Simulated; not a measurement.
# I(V) of Mo(100) / 1 layer NaF / Mo(100)

How does Mo(100) / 1 layer NaF / Mo(100) conduct as the bias rises, and where does the voltage fall?

Program: an electronic-structure code. Level of theory: plane-wave DFT, PBE+D3(BJ), PAW files; relaxation of a short slab with its lowest layers held; PAW set soft_1, in the first sound run; inputs show where later runs differ. Results are calculated unless marked as measured.

## (1) The starting structure

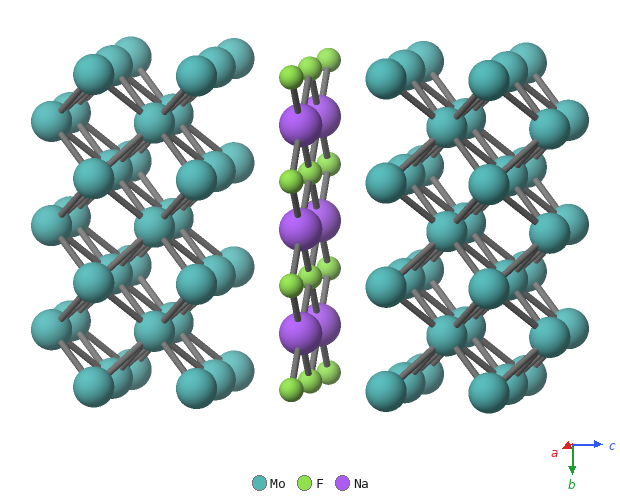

The cell as given, from the side, with the c axis across the page (molybdenum teal, fluorine green, sodium purple). 2×3×1 cells are drawn. Some periodic images of atoms are drawn too.

The cell holds 10 atoms: 8 Mo, 1 F and 1 Na. Its edges and angles: a = 3.147 Å, b = 3.147 Å, c = 30.241 Å, α = 90.0°, β = 90.0°, γ = 90.0°. It derives from NaF and Mo. Vacuum lies along c.

## (2) Relaxation of a short slab

The distances at the junction aren't known in advance. A short slab of four layers a side finds them cheaply; its lowest layers are held. D3(BJ) dispersion is added in case the barrier binds weakly; it also acts between the metal's atoms, where it tends to overbind.

Input file input.yaml:

```yaml
crystal:
  lattice:
    - [3.147, 0.0, 0.0]
    - [0.0, 3.147, 0.0]
    - [0.0, 0.0, 30.241]
  atoms:
    - { symbol: Mo, position: [0.5, 0.5, 0.1984061374] }
    - { symbol: Mo, position: [0.0, 0.0, 0.2504381469] }
    - { symbol: Mo, position: [0.5, 0.5, 0.3024701564] }
    - { symbol: Mo, position: [0.0, 0.0, 0.3545021659] }
    - { symbol: F, position: [0.0, 0.0, 0.4503984657] }
    - { symbol: Na, position: [0.5, 0.5, 0.4503984657] }
    - { symbol: Mo, position: [0.0, 0.0, 0.5462947654] }
    - { symbol: Mo, position: [0.5, 0.5, 0.5983267749] }
    - { symbol: Mo, position: [0.0, 0.0, 0.6503587844] }
    - { symbol: Mo, position: [0.5, 0.5, 0.702390794] }
kpoints:
  mp_grid: { grid: [8, 8, 1] }
hamiltonian:
  xc: pbe
  dispersion: d3bj
  pseudopotentials: { kind: paw, paw: { folder: soft_1 } }
scf:
  occupations: { method: fermi_dirac, width: 0.1 }
relax:
  f_tol: 0.03
  max_steps: 80
  constraints: [{ sites: [0, 1] }]
output:
  write_potential: true
  write_density: true
  volumetric_format: npy
```

Run with:

```bash
$ dft run input.yaml --threads 4 --pin off --max-ram 15360MiB --backend cpu --events-out ev --progress --plain --runs-dir out
```

Numbers of over 12 decimals in the logs are rounded to 6 here.

Log:

```text
Warning: crystal.symmetry: narrowed to the stabiliser of the relax constraints — unitary ops 16 → 8; lowered at sites 0, 1, 8, 9 (the operations that carried what is held of a site onto what its image site leaves free; the constrained walk keeps no symmetry that its constraints do not admit)
Engine: dft, aarch64-unknown-linux-gnu
Pseudopotentials: kind: paw
Pseudopotential: Mo, paw, valence charge 14, recommended cutoff 420 eV (normal), soft_1/Mo.paw
Pseudopotential: F, paw, valence charge 7, recommended cutoff 420 eV (normal), soft_1/F.paw
Pseudopotential: Na, paw, valence charge 9, recommended cutoff 420 eV (normal), soft_1/Na.paw
Functional definition: PBE
  parameter kappa = 0.804
  parameter beta = 0.066725
  exchange = pbe_x(kappa = kappa, mu = beta*pi^2/3)
  correlation = pbe_c(beta = beta)
Crystal: 10 atoms, lattice volume = 299.495 Å³
Basis set: ecut = 420 eV, 5885 PW (Γ), exchange–correlation on 48×48×432 points (8 copies of the dense FFT grid, shifted against one another)
Bands: 77, of which v1, the nominal top of the filled ones, is band 64 counted from 1 (63 counted from 0)
Symmetry: 8 space group operations
k-points: 15 of 64
Non-local potential: Mo, projectors of the file, l = 0: 3, l = 1: 2, l = 2: 2, l = 3: 1
Non-local potential: F, projectors of the file, l = 0: 2, l = 1: 2, l = 2: 1
Non-local potential: Na, projectors of the file, l = 0: 3, l = 1: 2, l = 2: 1
PAW form: soft (Blöchl's): semilocal exchange-correlation on the pseudo side does not see the compensation charge
PAW one-centre angular grid: Mo, 590 points (default); XC on 64 Gauss nodes
PAW one-centre angular grid: F, 110 points (default); XC on 64 Gauss nodes
PAW one-centre angular grid: Na, 110 points (default); XC on 64 Gauss nodes
Initial density: superposition of atomic densities (neutral atoms: chi_scale 0, normalization atom)
Initial wavefunctions: pseudopotential atomic-orbital guess
Functional: x = pbe(κ = 0.804, μ = 0.219515), c = pbe(β = 0.066725)
SCF iter   1: F=—  HF=-41950.739763 eV  |F-HF|=—  |Δ(HF+E_count)|=         —  Δρ=8.03e-2  dr2=6.55e1  ethr=3.10e-3  ⟨swp⟩=8.1  Hψ=4775  notcnv=0
preconditioner: auto → LDOS  [metal: Δε(μ)=0.022 eV  Ē_g=4.761 eV  σ=0.100 eV  W_gap=0.05  n_scr=74 (ndim 8)  ℏωp=15.8 eV  f_vac=0.379  D(μ)=7.75/eV (n_scr^D=56)  β→1.0]
SCF iter   2: F=—  HF=-41948.194738 eV  |F-HF|=—  |Δ(HF+E_count)|=    2.55e0  Δρ=8.27e-2  dr2=9.13e1  ethr=3.10e-3  ⟨swp⟩=4.3  Hψ=3197  notcnv=0
SCF iter   3: F=—  HF=-41942.105241 eV  |F-HF|=—  |Δ(HF+E_count)|=    6.09e0  Δρ=1.40e-2  dr2=1.87e0  ethr=3.10e-3  ⟨swp⟩=4.0  Hψ=3109  notcnv=0
SCF iter   4: F=—  HF=-41941.993634 eV  |F-HF|=—  |Δ(HF+E_count)|=   1.12e-1  Δρ=3.95e-3  dr2=8.85e-2  ethr=1.46e-3  ⟨swp⟩=2.1  Hψ=1928  notcnv=0
SCF iter   5: F=—  HF=-41941.988277 eV  |F-HF|=—  |Δ(HF+E_count)|=   5.36e-3  Δρ=1.54e-3  dr2=3.37e-2  ethr=6.91e-5  ⟨swp⟩=2.5  Hψ=2138  notcnv=0
SCF iter   6: F=—  HF=-41941.988609 eV  |F-HF|=—  |Δ(HF+E_count)|=   3.32e-4  Δρ=5.12e-4  dr2=2.48e-3  ethr=2.63e-5  ⟨swp⟩=2.0  Hψ=1310  notcnv=0
SCF iter   7: F=—  HF=-41941.988868 eV  |F-HF|=—  |Δ(HF+E_count)|=   2.58e-4  Δρ=1.64e-4  dr2=4.98e-4  ethr=1.94e-6  ⟨swp⟩=2.0  Hψ=1566  notcnv=0
SCF iter   8: F=—  HF=-41941.988900 eV  |F-HF|=—  |Δ(HF+E_count)|=   3.23e-5  Δρ=1.58e-4  dr2=8.90e-5  ethr=3.89e-7  ⟨swp⟩=2.0  Hψ=1583  notcnv=0
SCF iter   9: F=-41941.988892 eV  HF=-41941.988892 eV  |F-HF|=2.75e-7  |Δ(HF+E_count)|=   8.23e-6  Δρ=2.01e-5  dr2=2.05e-6  ethr=1.76e-8  ⟨swp⟩=13.3  Hψ=11435  notcnv=0
SCF 1 converged in 9 iterations: F = -41941.988892 eV  dr2 = 2.05e-6
  greatest PAW one-centre occupation: 0.999 electrons in one spin orbital (limit 2), on the Na atom at site 5 (counted from 0), in its partial waves of l = 0
relax step   1: F+E_penalty+E_count = -41941.98889182 eV  Δ(F+E_penalty+E_count) = +0.000e0 eV  max|allowed force component| = 1.656e0 eV/Å  Δτ_max = 0.0000 Å  (9 SCF iters, dr2 threshold 2.25e-5 eV, accepted)
Initial density: handed on by an earlier stage of this run
Initial wavefunctions: those handed on with the density
iter 1 solved again at ethr=2.29e-3 eV; its pass at ethr=3.10e-3 eV (dr2=2.94e0 eV) is discarded
SCF iter   1: F=—  HF=-41942.503874 eV  |F-HF|=—  |Δ(HF+E_count)|=         —  Δρ=1.42e-2  dr2=3.11e0  ethr=2.29e-3  ⟨swp⟩=1.0  Hψ=4133  notcnv=0
preconditioner: auto → LDOS  [metal: Δε(μ)=0.011 eV  Ē_g=4.033 eV  σ=0.100 eV  W_gap=0.03  n_scr=74 (ndim 8)  ℏωp=15.8 eV  f_vac=0.390  D(μ)=9.34/eV (n_scr^D=74)  β→1.0]
SCF iter   2: F=—  HF=-41942.473559 eV  |F-HF|=—  |Δ(HF+E_count)|=   3.03e-2  Δρ=5.94e-3  dr2=3.05e-1  ethr=2.29e-3  ⟨swp⟩=2.3  Hψ=1505  notcnv=0
SCF iter   3: F=—  HF=-41942.455436 eV  |F-HF|=—  |Δ(HF+E_count)|=   1.81e-2  Δρ=3.04e-3  dr2=6.36e-2  ethr=2.38e-4  ⟨swp⟩=2.1  Hψ=1911  notcnv=0
SCF iter   4: F=—  HF=-41942.450322 eV  |F-HF|=—  |Δ(HF+E_count)|=   5.11e-3  Δρ=4.60e-4  dr2=7.87e-4  ethr=4.97e-5  ⟨swp⟩=2.0  Hψ=1545  notcnv=0
SCF iter   5: F=—  HF=-41942.450440 eV  |F-HF|=—  |Δ(HF+E_count)|=   1.18e-4  Δρ=2.38e-4  dr2=4.77e-4  ethr=6.15e-7  ⟨swp⟩=3.3  Hψ=2190  notcnv=0
SCF iter   6: F=—  HF=-41942.450485 eV  |F-HF|=—  |Δ(HF+E_count)|=   4.49e-5  Δρ=1.47e-4  dr2=1.18e-4  ethr=3.73e-7  ⟨swp⟩=2.0  Hψ=1369  notcnv=0
SCF iter   7: F=-41942.450493 eV  HF=-41942.450496 eV  |F-HF|=2.44e-6  |Δ(HF+E_count)|=   1.09e-5  Δρ=3.44e-5  dr2=7.25e-6  ethr=7.81e-8  ⟨swp⟩=11.5  Hψ=10697  notcnv=0
SCF 2 converged in 7 iterations: F = -41942.450493 eV  dr2 = 7.25e-6
relax step   2: F+E_penalty+E_count = -41942.45049335 eV  Δ(F+E_penalty+E_count) = -4.616e-1 eV  max|allowed force component| = 5.815e-1 eV/Å  Δτ_max = 0.1946 Å  (7 SCF iters, dr2 threshold 1.00e-4 eV, accepted)
SCF iter   1: F=—  HF=-41942.903207 eV  |F-HF|=—  |Δ(HF+E_count)|=         —  Δρ=2.56e-2  dr2=1.66e1  ethr=3.10e-3  ⟨swp⟩=5.3  Hψ=2905  notcnv=0
preconditioner: auto → LDOS  [metal: Δε(μ)=0.047 eV  Ē_g=4.023 eV  σ=0.100 eV  W_gap=0.12  n_scr=74 (ndim 8)  ℏωp=15.8 eV  f_vac=0.395  D(μ)=9.01/eV (n_scr^D=66)  β→1.0]
SCF iter   2: F=—  HF=-41942.680205 eV  |F-HF|=—  |Δ(HF+E_count)|=   2.23e-1  Δρ=1.44e-2  dr2=2.36e0  ethr=3.10e-3  ⟨swp⟩=2.0  Hψ=1559  notcnv=0
SCF iter   3: F=—  HF=-41942.574120 eV  |F-HF|=—  |Δ(HF+E_count)|=   1.06e-1  Δρ=5.26e-3  dr2=2.88e-1  ethr=1.84e-3  ⟨swp⟩=2.8  Hψ=1817  notcnv=0
SCF iter   4: F=—  HF=-41942.558760 eV  |F-HF|=—  |Δ(HF+E_count)|=   1.54e-2  Δρ=7.74e-4  dr2=2.90e-3  ethr=2.25e-4  ⟨swp⟩=2.1  Hψ=1662  notcnv=0
SCF iter   5: F=—  HF=-41942.558547 eV  |F-HF|=—  |Δ(HF+E_count)|=   2.12e-4  Δρ=3.53e-4  dr2=8.34e-4  ethr=2.26e-6  ⟨swp⟩=3.0  Hψ=2218  notcnv=0
SCF iter   6: F=—  HF=-41942.558562 eV  |F-HF|=—  |Δ(HF+E_count)|=   1.46e-5  Δρ=1.03e-4  dr2=8.30e-5  ethr=6.51e-7  ⟨swp⟩=2.0  Hψ=1562  notcnv=0
SCF iter   7: F=-41942.558575 eV  HF=-41942.558576 eV  |F-HF|=1.75e-6  |Δ(HF+E_count)|=   1.44e-5  Δρ=4.21e-5  dr2=8.00e-6  ethr=1.65e-8  ⟨swp⟩=13.3  Hψ=11740  notcnv=0
SCF 3 converged in 7 iterations: F = -41942.558575 eV  dr2 = 8.00e-6
relax step   3: F+E_penalty+E_count = -41942.55857466 eV  Δ(F+E_penalty+E_count) = -1.081e-1 eV  max|allowed force component| = 2.425e-1 eV/Å  Δτ_max = 0.1948 Å  (7 SCF iters, dr2 threshold 2.11e-5 eV, accepted)
[... from here on, the SCF cycles and remarks between the steps are left out ...]
relax step   4: F+E_penalty+E_count = -41942.66803625 eV  Δ(F+E_penalty+E_count) = -1.095e-1 eV  max|allowed force component| = 3.548e-1 eV/Å  Δτ_max = 0.1950 Å  (8 SCF iters, dr2 threshold 7.25e-6 eV, accepted)
relax step   5: F+E_penalty+E_count = -41942.79107271 eV  Δ(F+E_penalty+E_count) = -1.230e-1 eV  max|allowed force component| = 4.620e-1 eV/Å  Δτ_max = 0.1952 Å  (7 SCF iters, dr2 threshold 2.19e-5 eV, accepted)
relax step   6: F+E_penalty+E_count = -41942.88869133 eV  Δ(F+E_penalty+E_count) = -9.762e-2 eV  max|allowed force component| = 3.089e-1 eV/Å  Δτ_max = 0.1946 Å  (6 SCF iters, dr2 threshold 1.00e-4 eV, accepted)
relax step   7: F+E_penalty+E_count = -41942.92510292 eV  Δ(F+E_penalty+E_count) = -3.641e-2 eV  max|allowed force component| = 1.057e-1 eV/Å  Δτ_max = 0.1971 Å  (5 SCF iters, dr2 threshold 4.27e-5 eV, accepted)
relax step   8: F+E_penalty+E_count = -41942.93697495 eV  Δ(F+E_penalty+E_count) = -1.187e-2 eV  max|allowed force component| = 6.450e-2 eV/Å  Δτ_max = 0.1444 Å  (8 SCF iters, dr2 threshold 1.31e-6 eV, accepted)
relax step   9: F+E_penalty+E_count = -41942.94164295 eV  Δ(F+E_penalty+E_count) = -4.668e-3 eV  max|allowed force component| = 8.867e-2 eV/Å  Δτ_max = 0.0941 Å  (9 SCF iters, accepted)
relax step  10: F+E_penalty+E_count = -41942.95713707 eV  Δ(F+E_penalty+E_count) = -1.549e-2 eV  max|allowed force component| = 1.373e-1 eV/Å  Δτ_max = 0.1917 Å  (8 SCF iters, dr2 threshold 2.93e-6 eV, accepted)
relax step  11: F+E_penalty+E_count = -41942.98601320 eV  Δ(F+E_penalty+E_count) = -2.888e-2 eV  max|allowed force component| = 1.880e-1 eV/Å  Δτ_max = 0.1973 Å  (7 SCF iters, dr2 threshold 1.88e-5 eV, accepted)
relax step  12: F+E_penalty+E_count = -41943.01423906 eV  Δ(F+E_penalty+E_count) = -2.823e-2 eV  max|allowed force component| = 1.058e-1 eV/Å  Δτ_max = 0.1913 Å  (7 SCF iters, dr2 threshold 3.53e-5 eV, accepted)
relax step  13: F+E_penalty+E_count = -41943.01440119 eV  Δ(F+E_penalty+E_count) = -1.621e-4 eV  max|allowed force component| = 9.563e-2 eV/Å  Δτ_max = 0.1279 Å  (8 SCF iters, dr2 threshold 3.55e-6 eV, accepted)
relax step  14: F+E_penalty+E_count = -41943.01645206 eV  Δ(F+E_penalty+E_count) = -2.051e-3 eV  max|allowed force component| = 1.223e-1 eV/Å  Δτ_max = 0.0729 Å  (7 SCF iters, dr2 threshold 2.90e-6 eV, accepted)
relax step  15: F+E_penalty+E_count = -41943.01803037 eV  Δ(F+E_penalty+E_count) = -1.578e-3 eV  max|allowed force component| = 7.118e-3 eV/Å  Δτ_max = 0.0118 Å  (5 SCF iters, dr2 threshold 1.22e-5 eV, accepted)
iter 1 solved again at ethr=1.79e-9 eV; its pass at ethr=3.10e-3 eV (dr2=2.30e-6 eV) is discarded
SCF iter   1: F=—  HF=-41943.018005 eV  |F-HF|=—  |Δ(HF+E_count)|=         —  Δρ=1.75e-5  dr2=2.30e-6  ethr=1.79e-9  ⟨swp⟩=1.3  Hψ=2796  notcnv=0
preconditioner: auto → LDOS  [metal: Δε(μ)=0.023 eV  Ē_g=4.335 eV  σ=0.100 eV  W_gap=0.06  n_scr=74 (ndim 8)  ℏωp=15.8 eV  f_vac=0.434  D(μ)=9.29/eV (n_scr^D=74)  β→1.0]
SCF iter   2: F=—  HF=-41943.018032 eV  |F-HF|=—  |Δ(HF+E_count)|=   2.66e-5  Δρ=1.83e-5  dr2=2.82e-6  ethr=1.79e-9  ⟨swp⟩=2.0  Hψ=2098  notcnv=0
SCF iter   3: F=—  HF=-41943.018032 eV  |F-HF|=—  |Δ(HF+E_count)|=   1.20e-7  Δρ=4.88e-6  dr2=1.42e-7  ethr=1.79e-9  ⟨swp⟩=2.0  Hψ=1494  notcnv=0
SCF iter   4: F=-41943.018032 eV  HF=-41943.018032 eV  |F-HF|=2.60e-8  |Δ(HF+E_count)|=   3.20e-8  Δρ=2.52e-6  dr2=3.51e-8  ethr=7.81e-11  ⟨swp⟩=10.1  Hψ=8146  notcnv=0
SCF 16 converged in 4 iterations: F = -41943.018032 eV  dr2 = 3.51e-8
relax step  16: F+E_penalty+E_count = -41943.01803169 eV  Δ(F+E_penalty+E_count) = -1.328e-6 eV  max|allowed force component| = 7.534e-3 eV/Å  Δτ_max = 0.0000 Å  (4 SCF iters, accepted)
NSCF: frozen V_eff on 15 k-points
the band table was solved once a step of the walk had ended and its energy, with any forces and stress, was formed, with the checks that follow a solve (4863 applications of the Hamiltonian). They found nothing against the state; the energy, forces and stress were not computed again (output.eigenvalues in the input reference)
WARN: The output density's exchange-correlation potential varies sharply where the density is thin. Do not read a vacuum level from v_tot or v_xc, or from such a field of the output density. On a cell that repeats whose density bears no net charge and no dipole along the vacuum's axis use v_es (v_loc + v_h of the components); under efield.dipole_correction with no amplitude use v_es + v_field, which holds any externa [...]
SCF converged after 4 iterations
Free energy (F): -41943.018032 eV
Harris-Foulkes:  -41943.018032 eV  (|F-HF|=2.60e-8)
Internal energy: -41942.701078 eV  (E = F + TS)
E sigma→0 (E₀):  -41942.859555 eV
Entropy (-TS):   -0.316953 eV (-31.695 meV/atom)
Fermi energy:    7.361124 eV
--- Per-component energies (eV) ---
  E_band       = -2143.932322
  E_kinetic    = 3688.488532
  E_local      = -180005.482950  (includes V_loc(G=0)·N_el)
  E_nonlocal   = 1563.246368
  E_hartree    = 87980.615928
  E_xc         = -1518.683775
  E_vxc        = -1896.931889  (∫ρ·V_xc dr)
  E_paw        = -26196.345747  (= ΣΔE_a)
  E_vpaw       = -1454.476211  (= ΣTr[D̂ρ^β])
  E_aug_tail   = 0.001012  (compensation charges beyond the density's cutoff)
  E_ewald      = 72550.178166
  E_disp       = -4.718612  (pairwise vdW)
  E_smearing   = -0.316953  (= −TS)
  E_closure    = 0.000000  (closes the sum)
  Σ components = -41943.018032   (vs F -41943.018032, Δ=0.00e0)
--- Forces (eV/Å), atoms counted from 1 ---
  atom   1  Mo     0.00000000    -0.00000000     1.72908160
  atom   2  Mo    -0.00000000     0.00000000    -1.72928489
  atom   3  Mo    -0.00000000    -0.00000000    -0.00648075
  atom   4  Mo     0.00000000     0.00000000     0.00753409
  atom   5  F     -0.00000000    -0.00000000    -0.00271796
  atom   6  Na     0.00000000     0.00000000     0.00165938
  atom   7  Mo    -0.00000000    -0.00000000    -0.00648809
  atom   8  Mo     0.00000000     0.00000000     0.00704722
  atom   9  Mo    -0.00000000    -0.00000000    -0.00169490
  atom  10  Mo     0.00000000     0.00000000     0.00139188
  max |Σ_I F_I| component: 4.76e-5 eV/Å
--- Band table (eV; the first three rows and the last of 15) ---
  k-point 0: bands = [... 60 lower, 7.0368, 7.0818, 7.1168, 7.1168, 7.2786, 7.3153, 7.3751, 7.8648, ... 9 higher]
  k-point 1: bands = [... 60 lower, 7.0739, 7.0794, 7.1781, 7.2004, 7.2257, 7.4787, 7.4814, 7.7085, ... 9 higher]
  k-point 2: bands = [... 60 lower, 6.6618, 6.9548, 6.9958, 7.0333, 7.1776, 7.1797, 8.1007, 8.2241, ... 9 higher]
  k-point 14: bands = [... 60 lower, 8.7216, 8.7216, 8.9618, 8.9618, 8.9630, 9.0656, 9.1547, 9.4152, ... 9 higher]
--- Relaxed structure (16 steps of the walk, 16 accepted, 0 SCFs on fresh bases) ---
  F+E_penalty+E_count = -41943.01803169 eV   max|allowed force component| = 7.534e-3 eV/Å
  atoms:
    - { symbol: Mo, position: [0.5, 0.5, 0.198406] }
    - { symbol: Mo, position: [0.0, 0.0, 0.25043814692] }
    - { symbol: Mo, position: [0.5, 0.5, 0.304093] }
    - { symbol: Mo, position: [-9.049217650777727e-18, 0.0, 0.349655] }
    - { symbol: F, position: [-4.286923301939754e-17, 0, 0.427437] }
    - { symbol: Na, position: [0.5, 0.5, 0.427611] }
    - { symbol: Mo, position: [-7.626424901799523e-17, 0, 0.505447] }
    - { symbol: Mo, position: [0.5, 0.5, 0.549939] }
    - { symbol: Mo, position: [-8.188332432067033e-17, 0, 0.606501] }
    - { symbol: Mo, position: [0.5, 0.5, 0.651097] }
```

Run time: 2.6 min. Hardware: 4 threads of Arm Neoverse V1, shared host; peak memory 0.91 GiB; 10 min of CPU time.

This run has no spin polarisation, although Mo can carry a moment.

Relaxation path:

```csv
step,energy less that of the first step (eV),largest force component (eV/Å)
1,0.0000,1.6561
2,-0.4616,0.5815
3,-0.5697,0.2425
4,-0.6791,0.3548
5,-0.8022,0.4620
6,-0.8998,0.3089
7,-0.9362,0.1057
8,-0.9481,0.0645
9,-0.9528,0.0887
10,-0.9682,0.1373
11,-0.9971,0.1880
12,-1.0253,0.1058
13,-1.0255,0.0956
14,-1.0276,0.1223
15,-1.0291,0.0071
16,-1.0291,0.0075
```

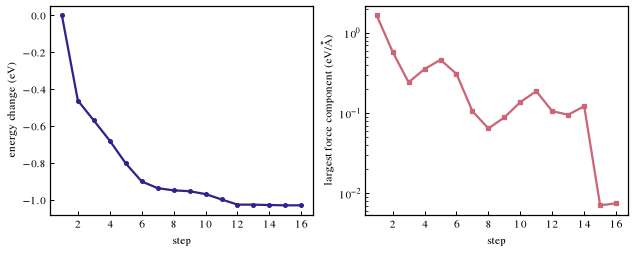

Energy and largest force along the relaxation.

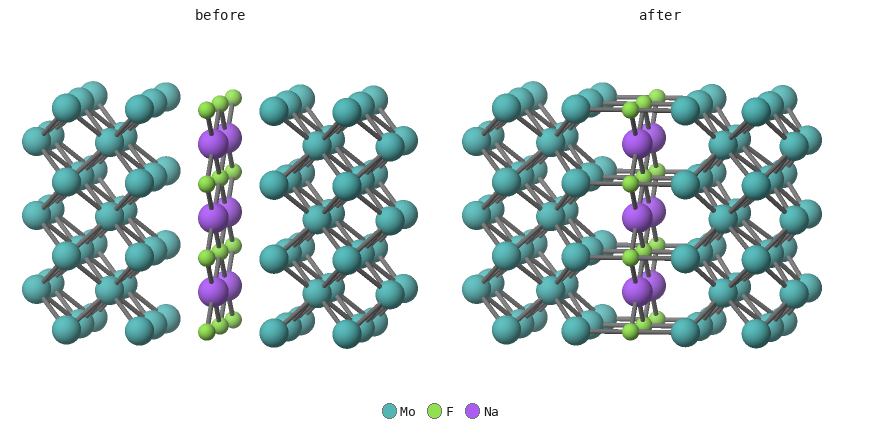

Before and after, at one scale.

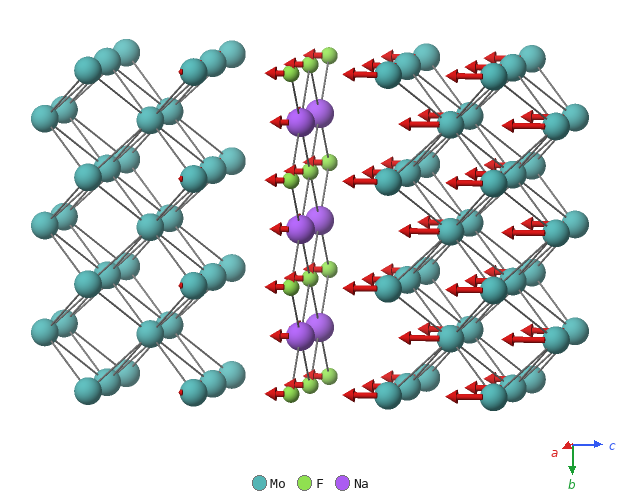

Displacements in the relaxation, scaled; the longest in the cell stands for 1.55 Å. 2×3×1 cells are drawn. Some periodic images of atoms are drawn too.

The atoms that moved most (Å):

```csv
atom,dx,dy,dz,length
Mo10,0.000,0.000,-1.551,1.551
Mo8,0.000,0.000,-1.463,1.463
Mo9,0.000,0.000,-1.326,1.326
Mo7,0.000,0.000,-1.235,1.235
F5,0.000,0.000,-0.694,0.694
Na6,0.000,0.000,-0.689,0.689
Mo4,0.000,0.000,-0.147,0.147
Mo3,0.000,0.000,0.049,0.049
```

Numbers from this step:

```
free energy             : -41943.0180 eV
energy at zero smearing : -41942.8596 eV
Fermi energy            : 7.361 eV
```

One spacing between layers goes from 2.90 Å at the start to 2.35 Å. The largest force component on a free atom ends at 0.0075 eV/Å, under the tolerance of 0.03, after 16 steps.

(Continued in part 2 of 2.)

[Logs are printed without paths, hosts, clocks, repeated set-up lines and the standing remarks that a program may print on its own settings, such as how far it seeks lower states.]

[Hosts, paths, dates, database ids (printed as entryN), source tags and the programs' standing remarks are cut or masked in the printed files.]
